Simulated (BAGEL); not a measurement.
# S2 (sulfur dimer): CASSCF(12,8)/6-31G (density fitting with svp-jkfit, 3 states averaged)

What is the energy change on altering one bond length of S2 (sulfur dimer) at CASSCF(12,8)/6-31G (density fitting with svp-jkfit, 3 states averaged)? 

The calculation is run with BAGEL 1.2.2.

4 further runs of the same task are left out: 2 that didn't finish, 2 set aside as unsound or not needed.

## (1) Starting point

The species is S2 (2 atoms), meant as a triplet with charge 0. As SMILES, `S=S`. The bond length is the measured one.

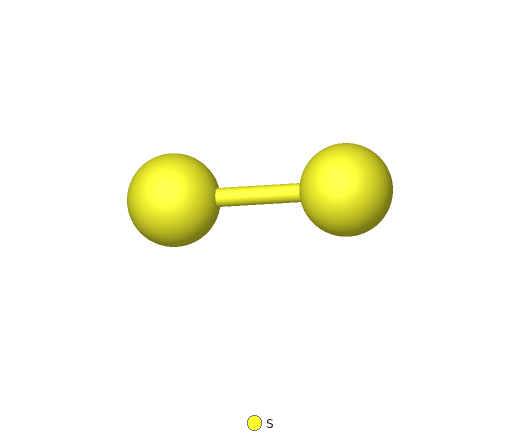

The structure, seen from a chosen angle (sulfur yellow).

## (2) State gradients and their coupling at CASSCF(12,8)/6-31G (density fitting with svp-jkfit, 3 states averaged)

File calc.json:

```json
{ "bagel" : [

{
  "title" : "molecule",
  "basis" : "6-31g",
  "df_basis" : "svp-jkfit",
  "geometry" : [
    { "atom" : "S", "xyz" : [  0.00000000,  0.00000000,  0.00000000 ] },
    { "atom" : "S", "xyz" : [  0.00000000,  0.00000000,  3.57007059 ] }
  ]
},
{ "title" : "hf" },
{
  "title" : "forces",
  "dipole" : true,
  "grads" : [
    { "title" : "force", "target" : 0 },
    { "title" : "force", "target" : 1 },
    { "title" : "nacme", "target" : 0, "target2" : 1, "nacmtype" : "full" }
  ],
  "method" : [
    {
      "title" : "casscf",
      "nstate" : 3,
      "nact" : 8,
      "nclosed" : 10,
      "nspin" : 2,
      "maxiter" : 200,
      "natocc" : true,
      "canonical" : true
    }
  ]
}

]}
```

Run with:

```console
$ BAGEL_NUM_THREADS=1 BAGEL calc.json > calc.out
```

Standard output:

```text
* using 1 threads per process

  ===============================================================
  ===============================================================

  *** Geometry ***

  { "atom" : "S", "xyz" : [      0.000000,      0.000000,      0.000000 ] },
  { "atom" : "S", "xyz" : [      0.000000,      0.000000,      3.570071 ] },

  Number of auxiliary basis functions:      256

  Since a DF basis is specified, we compute 2- and 3-index integrals:
    o Being stored without compression. Storage requirement is 0.001 GB

  Number of basis functions:       26
  Number of electrons      :       32

    * METHOD: MOLECULE                             0.05

  *** RHF ***

  === Nuclear Repulsion ===
    71.7072655978

      * DIIS with orbital gradients will be used.

  === RHF iteration (6-31g) ===
      0       -794.88004439          0.00544049           0.00
      1       -794.88728460          0.00100661           0.00
      2       -794.88774365          0.00023973           0.00
      3       -794.88776839          0.00003894           0.00
      4       -794.88776897          0.00000378           0.00
      5       -794.88776897          0.00000042           0.00
      6       -794.88776897          0.00000007           0.00
      7       -794.88776897          0.00000001           0.00
    * SCF iteration converged.

    * Permanent dipole moment:
           (   -0.000000,     0.000000,    -0.000000) a.u.

    * METHOD: HF                                   0.06

  The gradients will be computed analytically.
  ---------------------------
      CASSCF calculation
  ---------------------------

    * nstate   :      3
    * nclosed  :     10
    * nact     :      8
    * nvirt    :      8
  === CASSCF iteration (6-31g) ===

    * Using the second-order algorithm

      0  0      -794.96701332     1.44e-02      0.01
      0  1      -794.84694994     0.00e+00      0.01
      0  2      -794.84223692     0.00e+00      0.01

      1  0      -794.98901591     8.95e-04      0.04
      1  1      -794.86582435     0.00e+00      0.04
      1  2      -794.86230841     0.00e+00      0.04

      2  0      -794.98953296     6.35e-05      0.04
      2  1      -794.86617582     0.00e+00      0.04
      2  2      -794.86265710     0.00e+00      0.04

      3  0      -794.98953658     7.14e-06      0.04
      3  1      -794.86617748     0.00e+00      0.04
      3  2      -794.86265837     0.00e+00      0.04

      4  0      -794.98953671     8.68e-07      0.04
      4  1      -794.86617746     0.00e+00      0.04
      4  2      -794.86265833     0.00e+00      0.04

      5  0      -794.98953673     1.06e-07      0.04
      5  1      -794.86617746     0.00e+00      0.04
      5  2      -794.86265832     0.00e+00      0.04

      6  0      -794.98953673     1.29e-08      0.03
      6  1      -794.86617746     0.00e+00      0.03
      6  2      -794.86265832     0.00e+00      0.03

      7  0      -794.98953673     1.51e-09      0.03
      7  1      -794.86617746     0.00e+00      0.03
      7  2      -794.86265832     0.00e+00      0.03

    * Second-order optimization converged. *

     guess   0:   closed 11111...             open .....11.
     guess   1:   closed 1111.1..             open ....1.1.
     guess   2:   closed 111.1.1.             open ...1.1..

  === FCI iteration ===

      0  0      -794.93093473     1.19e-02      0.00
      0  1      -794.84679217     7.05e-03      0.00
      0  2      -794.84179252     7.23e-03      0.00

      1  0      -794.98553528     3.56e-03      0.00
      1  1      -794.86558232     1.14e-03      0.00
      1  2      -794.86034998     2.28e-03      0.00

      2  0      -794.98930497     8.83e-04      0.00
      2  1      -794.86614983     1.99e-04      0.00
      2  2      -794.86234205     7.84e-04      0.00

      3  0      -794.98951981     1.94e-04      0.00
      3  1      -794.86617669     4.77e-05      0.00
      3  2      -794.86262943     1.82e-04      0.00

      4  0      -794.98953561     5.24e-05      0.00
      4  1      -794.86617742     1.02e-05      0.00
      4  2      -794.86265381     9.01e-05      0.00

      5  0      -794.98953667     1.31e-05      0.00
      5  1      -794.86617745     1.94e-06      0.00
      5  2      -794.86265715     3.70e-05      0.00

      6  0      -794.98953673     2.42e-06      0.00
      6  1      -794.86617746     3.03e-07      0.00
      6  2      -794.86265822     1.59e-05      0.00

      7  0      -794.98953673     4.23e-07      0.00
      7  1      -794.86617746     3.09e-08      0.00
      7  2      -794.86265832     3.68e-06      0.00

      8  0      -794.98953673     5.24e-08      0.00
      8  1      -794.86617746     3.44e-09      0.00
      8  2      -794.86265832     1.07e-06      0.00

      9  0      -794.98953673     9.53e-09      0.00
      9  1      -794.86617746     6.18e-10      0.00
      9  2      -794.86265832     2.14e-07      0.00

     10  0      -794.98953673     1.83e-09      0.00
     10  1      -794.86617746     1.78e-10      0.00
     10  2      -794.86265832     4.25e-08      0.00

     11  0      -794.98953673     2.01e-10      0.00
     11  1 *    -794.86617746     4.06e-11      0.00
     11  2      -794.86265832     7.96e-09      0.00

     12  0 *    -794.98953673     2.41e-11      0.00
     12  1 *    -794.86617746     4.06e-11      0.00
     12  2      -794.86265832     1.09e-09      0.00

     13  0 *    -794.98953673     2.41e-11      0.00
     13  1 *    -794.86617746     4.06e-11      0.00
     13  2      -794.86265832     1.63e-10      0.00

     14  0 *    -794.98953673     2.41e-11      0.00
     14  1 *    -794.86617746     4.06e-11      0.00
     14  2 *    -794.86265832     2.24e-11      0.00

     * ci vector, state   0, <S^2> = 2.0000
       22222aa.     0.9688113581
       222aa22.     0.1509070038
       22ba22aa    -0.0826531734
       22b2aa2a    -0.0826531734
       22.22aa2    -0.0785985077
       22aa22ab    -0.0716002348
       22a2aa2b    -0.0716002348

     * ci vector, state   1, <S^2> = 2.0000
       2222a2a.    -0.7000594825
       222a2a2.    -0.7000594824
       22.2a2a2     0.0774746576
       22.a2a22     0.0774746576

     * ci vector, state   2, <S^2> = 2.0000
       222a2a2.    -0.6980299287
       2222a2a.     0.6980299287
       22.a2a22     0.0772863437
       22.2a2a2    -0.0772863437
       222a22a.     0.0503125852
       2222aa2.     0.0503125851
    * Permanent dipole moment: CASSCF unrelaxed dipole moment: 0
           (   -0.000000,     0.000000,    -0.000000) a.u.

    * Permanent dipole moment: CASSCF unrelaxed dipole moment: 1
           (   -0.000000,     0.000000,    -0.000000) a.u.

    * Permanent dipole moment: CASSCF unrelaxed dipole moment: 2
           (   -0.000000,     0.000000,    -0.000000) a.u.

    * Permanent dipole moment: CASSCF unrelaxed dipole moment: 1 - 0
           (    0.000000,    -0.000000,     0.000000) a.u.

    * Permanent dipole moment: CASSCF unrelaxed dipole moment: 2 - 0
           (   -0.000000,     0.000000,    -0.000000) a.u.

    * Permanent dipole moment: CASSCF unrelaxed dipole moment: 2 - 1
           (   -0.000000,     0.000000,    -0.000000) a.u.

  * CASSCF dipole moments

    * State             0 :   (   -0.000000,     0.000000,    -0.000000) a.u.

    * State             1 :   (   -0.000000,     0.000000,    -0.000000) a.u.

    * State             2 :   (   -0.000000,     0.000000,    -0.000000) a.u.

    * Transition    1 - 0 :   (    0.000000,    -0.000000,     0.000000) a.u.
    * Oscillator strength :   0.000000 a.u.

    * Transition    2 - 0 :   (   -0.000000,     0.000000,    -0.000000) a.u.
    * Oscillator strength :   0.000000 a.u.

    * Transition    2 - 1 :   (   -0.000000,     0.000000,    -0.000000) a.u.
    * Oscillator strength :   0.000000 a.u.

    * Permanent dipole moment: Unrelaxed
           (   -0.000000,     0.000000,    -0.000000) a.u.

  === CASSCF Z-vector iteration ===

         0      0.0001829673     0.0000694775      0.02
         1      0.0000267465     0.0000345204      0.01
         2      0.0000103232     0.0000198622      0.01
         3      0.0000055958     0.0000110052      0.01
         4      0.0000033299     0.0000059493      0.01
         5      0.0000018426     0.0000028962      0.01
         6      0.0000015442     0.0000012411      0.01
         7      0.0000009811     0.0000006341      0.01
         8      0.0000007055     0.0000003700      0.01
         9      0.0000004624     0.0000003672      0.02
        10      0.0000002389     0.0000003135      0.02
        11      0.0000000945     0.0000001596      0.02
        12      0.0000000651     0.0000000641      0.03
        13      0.0000000328     0.0000000297      0.01
        14      0.0000000263     0.0000000162      0.01
        15      0.0000000213     0.0000000101      0.01
        16      0.0000000106     0.0000000094      0.01
        17      0.0000000046     0.0000000057      0.01
        18      0.0000000021     0.0000000029      0.01
    * Permanent dipole moment: Relaxed
           (   -0.000000,     0.000000,    -0.000000) a.u.

  * Nuclear energy gradient

    o Atom   0
        x         -0.0000000000
        y          0.0000000000
        z          0.1197210655
    o Atom   1
        x          0.0000000000
        y         -0.0000000000
        z         -0.1197210654
  * Gradient computed with                              0.52

    * Permanent dipole moment: Unrelaxed
           (   -0.000000,     0.000000,    -0.000000) a.u.

  === CASSCF Z-vector iteration ===

         0      0.0000841110     0.0000329067      0.03
         1      0.0000125122     0.0000166706      0.02
         2      0.0000046347     0.0000094480      0.02
         3      0.0000022698     0.0000050729      0.02
         4      0.0000016678     0.0000027703      0.02
         5      0.0000009415     0.0000013570      0.01
         6      0.0000005851     0.0000005704      0.01
         7      0.0000003224     0.0000002492      0.01
         8      0.0000002724     0.0000001165      0.01
         9      0.0000001936     0.0000000961      0.02
        10      0.0000001007     0.0000000881      0.02
        11      0.0000000373     0.0000000615      0.01
        12      0.0000000204     0.0000000296      0.01
        13      0.0000000081     0.0000000131      0.02
        14      0.0000000058     0.0000000075      0.02
        15      0.0000000047     0.0000000047      0.02
    * Permanent dipole moment: Relaxed
           (   -0.000000,     0.000000,     0.000000) a.u.

  * Nuclear energy gradient

    o Atom   0
        x         -0.0000000000
        y          0.0000000000
        z          0.2424624689
    o Atom   1
        x          0.0000000000
        y         -0.0000000000
        z         -0.2424624688
  * Gradient computed with                              0.49

  === NACME evaluation ===

    * NACME Target states: 0 - 1
    * Energy gap is:       -3.3567767735 eV

    * Permanent dipole moment: Transition dipole moment between 0 - 1
           (    0.000000,    -0.000000,     0.000000) a.u.

    * Oscillator strength for transition between 0 - 1 -0.000000 a.u.

  === CASSCF Z-vector iteration ===

         0      0.0002975708     0.0001602522      0.01
         1      0.0000151424     0.0001147704      0.01
         2      0.0000090251     0.0001049389      0.01
         3      0.0000086266     0.0001048167      0.01
         4      0.0000091195     0.0001000533      0.01
         5      0.0000082060     0.0000823129      0.01
         6      0.0000085067     0.0000690910      0.01
         7      0.0000078365     0.0000517802      0.01
         8      0.0000093984     0.0000270738      0.01
         9      0.0000029540     0.0000142650      0.01
        10      0.0000014181     0.0000081442      0.02
        11      0.0000013490     0.0000051519      0.02
        12      0.0000003145     0.0000031170      0.01
        13      0.0000004102     0.0000018078      0.01
        14      0.0000001766     0.0000010710      0.01
        15      0.0000001157     0.0000004659      0.01
        16      0.0000000849     0.0000001913      0.02
        17      0.0000000229     0.0000000838      0.02
        18      0.0000000063     0.0000000361      0.02
        19      0.0000000041     0.0000000182      0.02
        20      0.0000000022     0.0000000072      0.02
    * Permanent dipole moment: Relaxed
           (    0.000000,    -0.000000,     0.000000) a.u.

  * Nuclear energy gradient

    o Atom   0
        x          0.0000000000
        y          0.0000000000
        z          0.0000000000
    o Atom   1
        x         -0.0000000000
        y         -0.0000000000
        z         -0.0000000000
  * Gradient computed with                              0.56

    * METHOD: FORCES                               1.87

  ===============================================================
```

It took 2.4 s on 1 thread of Intel Xeon 6975P-C (Granite Rapids), shared host; peak memory 0.14 GiB.

The roots found:

```tsv
excited state	energy (eV)
1	3.357
2	3.453
```

(Continued in part 2 of 2.)
